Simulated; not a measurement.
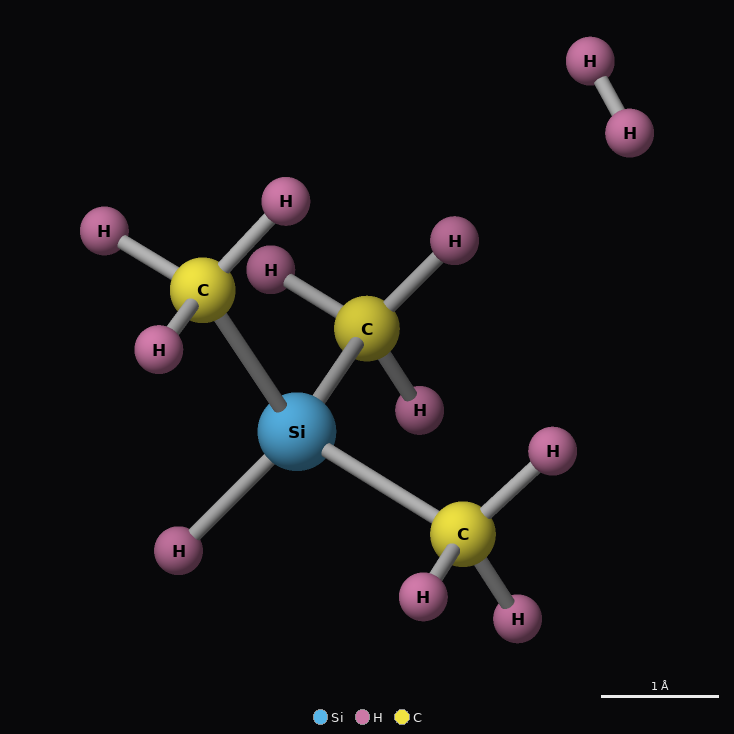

Rendered structure (ball-and-stick style). Every bond is drawn as one stick, whatever its order.

The geometry was computed by an optimisation with PBE0-D4/def2-TZVP. No frequency run is at hand to confirm it as a minimum.

What does the picture show?

Formula C3H12Si. Judged by distances it falls into 2 fragments: C3H10Si, H2. The point group is Cs. Coordination: 1 Si tetrahedral; 3 C tetrahedral.

Timing: the PBE0-D4/def2-TZVP run behind this (16 atoms in its input) needed 34 s of wall time on 8 threads of Arm Neoverse V1. The host was shared with other jobs. The program was a development build.
